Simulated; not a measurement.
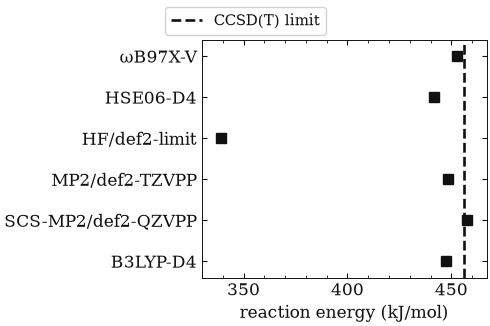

Electronic reaction energy of CH₅FOSi (C[SiH](O)F) → CH₄FOSi ([CH2][SiH](O)F) [doublet] + H ([H]) [doublet] (SMILES in brackets) at several levels (functionals in def2-TZVPP unless a basis is named), isolated molecules at PBE0-D4 triple-zeta geometries, minima by their frequencies, no zero-point or thermal terms. The line is frozen-core CCSD(T) at the basis limit (MP2 extrapolated from triple and quadruple zeta, plus CCSD(T) less MP2 in a smaller set). The distance of MP2/def2-TZVPP and SCS-MP2/def2-QZVPP to the limit includes basis error. The limit lies 7.2 kJ/mol from CCSD(T)/def2-TZVPP, so the line itself is uncertain by a part of that.

Which level comes closest to the line (CCSD(T) limit), and which misses most?

Answer. Closest SCS-MP2/def2-QZVPP (457.5 kJ/mol), against 456.2 kJ/mol; farthest HF/def2-limit (339.3 kJ/mol).

Give the values.

Answer.
```tsv
level	kJ/mol	less CCSD(T) limit
ωB97X-V	452.8	−3.3
HSE06-D4	441.8	−14.4
HF/def2-limit	339.3	−116.9
MP2/def2-TZVPP	448.5	−7.7
SCS-MP2/def2-QZVPP	457.5	1.3
B3LYP-D4	447.3	−8.9
CCSD(T) limit	456.2	0.0
```
